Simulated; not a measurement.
## Li4PdPt (Pd on 50 % of the Pt sites, one arrangement): spectral function in the small cell's zone

Aim: the bands of Li4PdPt (Pd on 50 % of the Pt sites, one arrangement) unfolded onto the small cell's zone, to see what the second element does to them. Spin–orbit coupling is left out of the bands unless a step names it.

Calculated with an electronic-structure code; DFT, PBEsol, plane-wave PAW, default files, scalar-relativistic, in the first sound run; inputs show where later runs differ.

The structure was built from a prototype and need not be the compound's stable phase.

## 1. The starting structure

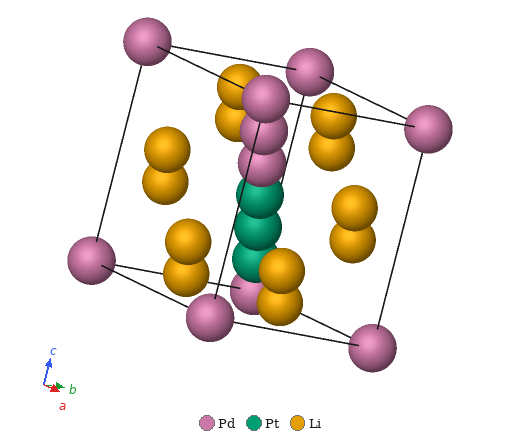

The cell as given, slightly off an axis (palladium pink, platinum teal, lithium orange). Some periodic images of atoms are drawn too.

## 2. Relaxing the atoms

Atoms near a foreign or missing neighbour move off the ideal sites, so they are relaxed first.

The input, input.yaml:

```yaml
crystal:
  lattice:
    - [2.102, -3.6407707975, -5.385]
    - [-2.102, -3.6407707975, 5.385]
    - [-4.204, 0.0, -5.385]
  atoms:
    - { symbol: Pd, position: [0.8333333333, 0.1666666667, 0.8333333333] }
    - { symbol: Pd, position: [0.6666666667, 0.3333333333, 0.6666666667] }
    - { symbol: Pt, position: [0.5, 0.5, 0.5] }
    - { symbol: Pt, position: [0.3333333333, 0.6666666667, 0.3333333333] }
    - { symbol: Pt, position: [0.1666666667, 0.8333333333, 0.1666666667] }
    - { symbol: Pd, position: [0.0, 0.0, 0.0] }
    - { symbol: Li, position: [0.75, 0.9166666667, 0.4166666666] }
    - { symbol: Li, position: [0.5833333334, 0.0833333333, 0.25] }
    - { symbol: Li, position: [0.4166666667, 0.25, 0.0833333333] }
    - { symbol: Li, position: [0.25, 0.4166666667, 0.9166666666] }
    - { symbol: Li, position: [0.0833333334, 0.5833333333, 0.75] }
    - { symbol: Li, position: [0.9166666667, 0.75, 0.5833333333] }
    - { symbol: Li, position: [0.4166666666, 0.9166666667, 0.75] }
    - { symbol: Li, position: [0.25, 0.0833333333, 0.5833333334] }
    - { symbol: Li, position: [0.0833333333, 0.25, 0.4166666667] }
    - { symbol: Li, position: [0.9166666666, 0.4166666667, 0.25] }
    - { symbol: Li, position: [0.75, 0.5833333333, 0.0833333334] }
    - { symbol: Li, position: [0.5833333333, 0.75, 0.9166666667] }
kpoints:
  mp_grid: { grid: [6, 6, 6] }
scf:
  occupations: { method: fermi_dirac, width: 0.05 }
  n_extra_bands: 20
hamiltonian:
  xc: pbesol
  pseudopotentials: { kind: paw }
output:
  forces: true
relax:
  f_tol: 0.04
  max_steps: 40
```

The run is started by

```console
$ dft run input.yaml --threads 8 --pin off --max-ram 12288MiB --backend cpu --events-out ev --progress --plain --runs-dir out
```

Numbers of over 12 decimals in the logs are rounded to 6 here.

Output:

```text
scf.n_extra_bands = 20 over 72 filled bands (N_el = 144.0): the run solves 92 bands
Engine: dft, x86_64-unknown-linux-gnu
Pseudopotentials: kind: paw
Pseudopotential: Pd, paw, valence charge 18, recommended cutoff 420 eV (normal), Pd.paw
Pseudopotential: Pt, paw, valence charge 18, recommended cutoff 420 eV (normal), Pt.paw
Pseudopotential: Li, paw, valence charge 3, recommended cutoff 420 eV (normal), Li.paw
Functional definition: PBEsol
  exchange = pbesol_x
  correlation = pbesol_c
Crystal: 18 atoms, lattice volume = 247.265 Å³
Basis set: ecut = 420 eV, 4847 PW (Γ), exchange–correlation on 96×96×96 points (8 copies of the dense FFT grid, shifted against one another)
Bands: 92, of which v1, the nominal top of the filled ones, is band 72 counted from 1 (71 counted from 0)
Symmetry: 12 space group operations
Space group: R-3m (ITA 166), of the structure as read, at distance tolerance 6.3e-5 Å
k-points: 32 of 216
Non-local potential: Pd, projectors of the file, l = 0: 2, l = 1: 2, l = 2: 2, l = 3: 1
Non-local potential: Pt, projectors of the file, l = 0: 3, l = 1: 2, l = 2: 2, l = 3: 1
Non-local potential: Li, projectors of the file, l = 0: 3, l = 1: 2, l = 2: 1
PAW form: soft (Blöchl's): semilocal exchange-correlation on the pseudo side does not see the compensation charge
PAW frozen core: Pd, regenerated for the run's functional, and the local potential with it (the file was generated under x = pbe(κ = 0.804, μ = 0.219515), c = pbe(β = 0.066725))
PAW frozen core: Pt, regenerated for the run's functional, and the local potential with it (the file was generated under x = pbe(κ = 0.804, μ = 0.219515), c = pbe(β = 0.066725))
PAW one-centre angular grid: Pd, 590 points (default); XC on 64 Gauss nodes
PAW one-centre angular grid: Pt, 590 points (default); XC on 64 Gauss nodes
PAW one-centre angular grid: Li, 110 points (default); XC on 64 Gauss nodes
Initial density: superposition of atomic densities (neutral atoms: chi_scale 0, normalization atom), corrected by the library's trained network
Initial wavefunctions: pseudopotential atomic-orbital guess
Functional: x = pbesol(κ = 0.804, μ = 0.123457), c = pbesol(β = 0.046)
SCF iter   1: F=—  HF=-60314.712462 eV  |F-HF|=—  |Δ(HF+E_count)|=         —  Δρ=5.79e-3  dr2=7.87e-2  ethr=1.77e-3  ⟨swp⟩=6.6  Hψ=11448  notcnv=0  defer=125
preconditioner: auto → Kerker (q_TF=auto, 2.493 Å⁻¹)  [metal: Δε(μ)=0.011 eV  Ē_g=6.799 eV  σ=0.050 eV  W_gap=0.05  n_scr=58 (ndim 8)  ℏωp=20.0 eV  f_vac=0.000  D(μ)=3.87/eV (n_scr^D=14)]
SCF iter   2: F=—  HF=-60314.693743 eV  |F-HF|=—  |Δ(HF+E_count)|=   1.87e-2  Δρ=2.27e-3  dr2=1.18e-2  ethr=5.47e-5  ⟨swp⟩=1.9  Hψ=4424  notcnv=0  defer=249
SCF iter   3: F=—  HF=-60314.690162 eV  |F-HF|=—  |Δ(HF+E_count)|=   3.58e-3  Δρ=4.16e-4  dr2=6.22e-4  ethr=8.22e-6  ⟨swp⟩=2.2  Hψ=3986  notcnv=0  defer=249
SCF iter   4: F=—  HF=-60314.690070 eV  |F-HF|=—  |Δ(HF+E_count)|=   9.21e-5  Δρ=1.10e-4  dr2=8.80e-5  ethr=4.32e-7  ⟨swp⟩=1.4  Hψ=2709  notcnv=0  defer=249
iter 5 did not close the SCF: its close was put off for the readings that it lacked (scf_convergence_deferred on its scf_iter line)
SCF iter   5: F=-60314.690050 eV  HF=-60314.690055 eV  |F-HF|=5.08e-6  |Δ(HF+E_count)|=   1.50e-5  Δρ=3.26e-5  dr2=6.96e-6  ethr=6.11e-8  ⟨swp⟩=2.1  Hψ=3266  notcnv=0  defer=249
SCF iter   6: F=-60314.690054 eV  HF=-60314.690054 eV  |F-HF|=2.32e-7  |Δ(HF+E_count)|=   1.12e-6  Δρ=8.65e-6  dr2=3.61e-7  ethr=4.83e-9  ⟨swp⟩=2.0  Hψ=7063  notcnv=0
SCF 1 converged in 6 iterations: F = -60314.690054 eV  dr2 = 3.61e-7
  greatest PAW one-centre occupation: 1.000 electrons in one spin orbital (limit 2), on the Pt atom at site 3 (counted from 0), in its partial waves of l = 0
relax step   1: F+E_penalty+E_count = -60314.69005388 eV  Δ(F+E_penalty+E_count) = +0.000e0 eV  max|allowed force component| = 9.069e-2 eV/Å  Δτ_max = 0.0000 Å  (6 SCF iters, dr2 threshold 4.00e-5 eV, accepted)
Initial density: handed on by an earlier stage of this run
Initial wavefunctions: those handed on with the density
iter 1 solved again at ethr=4.89e-5 eV; its pass at ethr=3.10e-3 eV (dr2=7.05e-2 eV) is discarded
SCF iter   1: F=—  HF=-60314.713848 eV  |F-HF|=—  |Δ(HF+E_count)|=         —  Δρ=2.85e-3  dr2=7.11e-2  ethr=4.89e-5  ⟨swp⟩=1.0  Hψ=7998  notcnv=0  defer=297
preconditioner: auto → Kerker (q_TF=auto, 2.493 Å⁻¹)  [metal: Δε(μ)=0.057 eV  Ē_g=6.833 eV  σ=0.050 eV  W_gap=0.28  n_scr=58 (ndim 8)  ℏωp=20.0 eV  f_vac=0.000  D(μ)=3.66/eV (n_scr^D=14)]
SCF iter   2: F=—  HF=-60314.706845 eV  |F-HF|=—  |Δ(HF+E_count)|=   7.00e-3  Δρ=1.84e-3  dr2=3.92e-2  ethr=4.89e-5  ⟨swp⟩=1.0  Hψ=2645  notcnv=0  defer=297
SCF iter   3: F=—  HF=-60314.698179 eV  |F-HF|=—  |Δ(HF+E_count)|=   8.67e-3  Δρ=4.02e-4  dr2=1.21e-3  ethr=2.72e-5  ⟨swp⟩=2.0  Hψ=3275  notcnv=0  defer=297
SCF iter   4: F=—  HF=-60314.697979 eV  |F-HF|=—  |Δ(HF+E_count)|=   2.00e-4  Δρ=1.00e-4  dr2=3.52e-5  ethr=8.41e-7  ⟨swp⟩=2.0  Hψ=3772  notcnv=0  defer=297
SCF iter   5: F=—  HF=-60314.697778 eV  |F-HF|=—  |Δ(HF+E_count)|=   2.01e-4  Δρ=3.27e-5  dr2=2.74e-6  ethr=2.44e-8  ⟨swp⟩=2.3  Hψ=3931  notcnv=0  defer=297
SCF iter   6: F=—  HF=-60314.697778 eV  |F-HF|=—  |Δ(HF+E_count)|=   3.50e-7  Δρ=1.23e-5  dr2=5.13e-7  ethr=1.90e-9  ⟨swp⟩=2.0  Hψ=4777  notcnv=0  defer=297
SCF iter   7: F=-60314.697777 eV  HF=-60314.697777 eV  |F-HF|=8.07e-9  |Δ(HF+E_count)|=   6.02e-8  Δρ=2.88e-6  dr2=2.26e-8  ethr=6.94e-11  ⟨swp⟩=4.0  Hψ=8365  notcnv=0
SCF 2 converged in 7 iterations: F = -60314.697777 eV  dr2 = 2.26e-8
relax step   2: F+E_penalty+E_count = -60314.69777745 eV  Δ(F+E_penalty+E_count) = -7.724e-3 eV  max|allowed force component| = 5.655e-2 eV/Å  Δτ_max = 0.0276 Å  (7 SCF iters, accepted)
SCF iter   1: F=—  HF=-60314.705408 eV  |F-HF|=—  |Δ(HF+E_count)|=         —  Δρ=1.15e-3  dr2=1.20e-2  ethr=8.72e-5  ⟨swp⟩=3.8  Hψ=5335  notcnv=0  defer=299
preconditioner: auto → Kerker (q_TF=auto, 2.493 Å⁻¹)  [metal: Δε(μ)=0.013 eV  Ē_g=6.828 eV  σ=0.050 eV  W_gap=0.06  n_scr=58 (ndim 8)  ℏωp=20.0 eV  f_vac=0.000  D(μ)=3.79/eV (n_scr^D=14)]
SCF iter   2: F=—  HF=-60314.704109 eV  |F-HF|=—  |Δ(HF+E_count)|=   1.30e-3  Δρ=7.55e-4  dr2=6.72e-3  ethr=8.32e-6  ⟨swp⟩=1.0  Hψ=3392  notcnv=0  defer=299
SCF iter   3: F=—  HF=-60314.702483 eV  |F-HF|=—  |Δ(HF+E_count)|=   1.63e-3  Δρ=1.67e-4  dr2=2.40e-4  ethr=4.66e-6  ⟨swp⟩=2.0  Hψ=3625  notcnv=0  defer=299
SCF iter   4: F=—  HF=-60314.702426 eV  |F-HF|=—  |Δ(HF+E_count)|=   5.67e-5  Δρ=4.10e-5  dr2=5.43e-6  ethr=1.67e-7  ⟨swp⟩=2.0  Hψ=3775  notcnv=0  defer=299
SCF iter   5: F=—  HF=-60314.702237 eV  |F-HF|=—  |Δ(HF+E_count)|=   1.89e-4  Δρ=1.26e-5  dr2=4.82e-7  ethr=3.77e-9  ⟨swp⟩=2.0  Hψ=3711  notcnv=0  defer=299
SCF iter   6: F=-60314.702237 eV  HF=-60314.702237 eV  |F-HF|=5.94e-8  |Δ(HF+E_count)|=   1.90e-8  Δρ=4.53e-6  dr2=8.14e-8  ethr=6.94e-11  ⟨swp⟩=4.0  Hψ=8357  notcnv=0
SCF 3 converged in 6 iterations: F = -60314.702237 eV  dr2 = 8.14e-8
relax step   3: F+E_penalty+E_count = -60314.70223691 eV  Δ(F+E_penalty+E_count) = -4.459e-3 eV  max|allowed force component| = 8.716e-3 eV/Å  Δτ_max = 0.0118 Å  (6 SCF iters, accepted)
SCF converged after 6 iterations
Free energy (F): -60314.702237 eV
Harris-Foulkes:  -60314.702237 eV  (|F-HF|=5.94e-8)
Internal energy: -60314.669885 eV  (E = F + TS)
E sigma→0 (E₀):  -60314.686061 eV
Entropy (-TS):   -0.032352 eV (-1.797 meV/atom)
Fermi energy:    9.128127 eV
--- Per-component energies (eV) ---
  E_band       = -2868.597370
  E_kinetic    = 3735.428672
  E_local      = -17182.412105  (includes V_loc(G=0)·N_el)
  E_nonlocal   = 869.508216
  E_hartree    = 6714.986480
  E_xc         = -1413.486984
  E_vxc        = -1708.456441  (∫ρ·V_xc dr)
  E_paw        = -39243.387273  (= ΣΔE_a)
  E_vpaw       = -2012.642794  (= ΣTr[D̂ρ^β])
  E_aug_tail   = 0.001241  (compensation charges beyond the density's cutoff)
  E_ewald      = -13797.076648
  E_core_change = 1.768516  (= ΣΔE_core)
  E_smearing   = -0.032352  (= −TS)
  E_closure    = 0.000000  (closes the sum)
  Σ components = -60314.702237   (vs F -60314.702237, Δ=0.00e0)
--- Forces (eV/Å), atoms counted from 1 ---
  atom   1  Pd     0.00000000     0.00000000     0.00000000
  atom   2  Pd    -0.00000000     0.00000000    -0.00045769
  atom   3  Pt    -0.00000000     0.00000000    -0.00871607
  atom   4  Pt     0.00000000     0.00000000    -0.00000000
  atom   5  Pt     0.00000000     0.00000000     0.00871607
  atom   6  Pd     0.00000000     0.00000000     0.00045769
  atom   7  Li     0.00091065     0.00091520     0.00045417
  atom   8  Li    -0.00091065     0.00091520    -0.00045417
  atom   9  Li    -0.00124791     0.00033105     0.00045417
  atom  10  Li    -0.00033726    -0.00124625    -0.00045417
  atom  11  Li     0.00033726    -0.00124625     0.00045417
  atom  12  Li     0.00124791     0.00033105    -0.00045417
  atom  13  Li     0.00033726     0.00124625     0.00045417
  atom  14  Li     0.00124791    -0.00033105    -0.00045417
  atom  15  Li     0.00091065    -0.00091520     0.00045417
  atom  16  Li    -0.00091065    -0.00091520    -0.00045417
  atom  17  Li    -0.00124791    -0.00033105     0.00045417
  atom  18  Li    -0.00033726     0.00124625    -0.00045417
  max |Σ_I F_I| component: 1.78e-17 eV/Å
--- Relaxed structure (3 steps of the walk, 3 accepted, 0 SCFs on fresh bases) ---
  F+E_penalty+E_count = -60314.70223691 eV   max|allowed force component| = 8.716e-3 eV/Å
  atoms:
    - { symbol: Pd, position: [0.833333, 0.166667, 0.833333] }
    - { symbol: Pd, position: [0.666182, 0.333818, 0.666182] }
    - { symbol: Pt, position: [0.499357, 0.500643, 0.499357] }
    - { symbol: Pt, position: [0.333333, 0.666667, 0.333333] }
    - { symbol: Pt, position: [0.167310, 0.832690, 0.167310] }
    - { symbol: Pd, position: [0.000484752, -0.000484752, 0.000484752] }
    - { symbol: Li, position: [0.749690, 0.913749, 0.415930] }
    - { symbol: Li, position: [0.580416, 0.083023, 0.250736] }
    - { symbol: Li, position: [0.415930, 0.250310, 0.086251] }
    - { symbol: Li, position: [0.250736, 0.419584, 0.916977] }
    - { symbol: Li, position: [0.086251, 0.584070, 0.749690] }
    - { symbol: Li, position: [0.916977, 0.749264, 0.580416] }
    - { symbol: Li, position: [0.415930, 0.913749, 0.749690] }
    - { symbol: Li, position: [0.250736, 0.083023, 0.580416] }
    - { symbol: Li, position: [0.086251, 0.250310, 0.415930] }
    - { symbol: Li, position: [0.916977, 0.419584, 0.250736] }
    - { symbol: Li, position: [0.749690, 0.584070, 0.086251] }
    - { symbol: Li, position: [0.580416, 0.749264, 0.916977] }
```

Wall time 4.4 s (8 threads of AMD EPYC 9B45 (Zen 5), shared host); peak memory 1.6 GiB.

The steps of the relaxation:

| step | energy less that of the first step (eV) | largest force component (eV/Å) |
| --- | --- | --- |
| 1 | 0.0000 | 0.0907 |
| 2 | -0.0077 | 0.0566 |
| 3 | -0.0122 | 0.0087 |

Forces are held to the 12 operations that the run works with; a distortion that breaks them can't arise in this run.

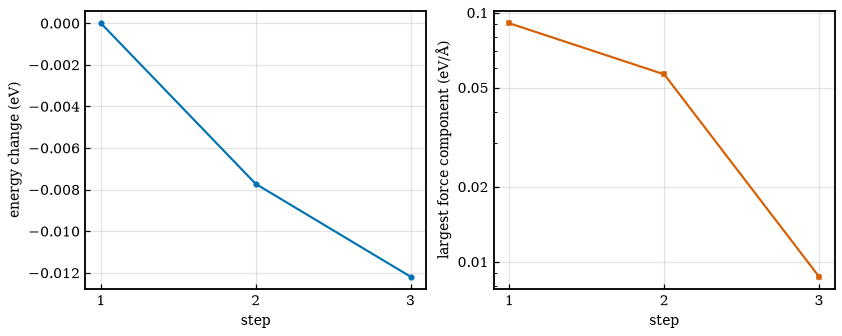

Energy and largest force along the relaxation.

The atoms that moved most (Å):

| atom | dx | dy | dz | length |
| --- | --- | --- | --- | --- |
| Li8 | -0.009 | 0.012 | 0.010 | 0.018 |
| Li14 | 0.014 | -0.002 | 0.010 | 0.018 |
| Li7 | 0.009 | 0.012 | -0.010 | 0.018 |
| Li13 | 0.006 | 0.013 | -0.010 | 0.018 |
| Li15 | 0.009 | -0.012 | -0.010 | 0.018 |
| Li9 | -0.014 | 0.002 | -0.010 | 0.018 |
| Li18 | -0.006 | 0.013 | 0.010 | 0.018 |
| Li12 | 0.014 | 0.002 | 0.010 | 0.018 |

This step gave:

```
free energy             : -60314.7022 eV
energy at zero smearing : -60314.6861 eV
smearing term TS        : 0.03235 eV
Fermi energy            : 9.128 eV
symmetry operations     : 12
```

The relaxation ends 0.7 meV an atom lower, with a largest force component of 0.0087 eV/Å.

(Continued in part 2 of 3.)

[Logs are printed without paths, hosts, clocks, repeated set-up lines and the standing remarks that a program may print on its own settings, such as how far it seeks lower states.]

[Hosts, paths, dates, database ids (printed as entryN), source tags and the programs' standing remarks are cut or masked in the printed files.]

[Maps of the electrostatic potential energy from the program leave out the sawtooth potential of an applied field or a dipole correction, so their vacuum need not be flat; work functions include it.]
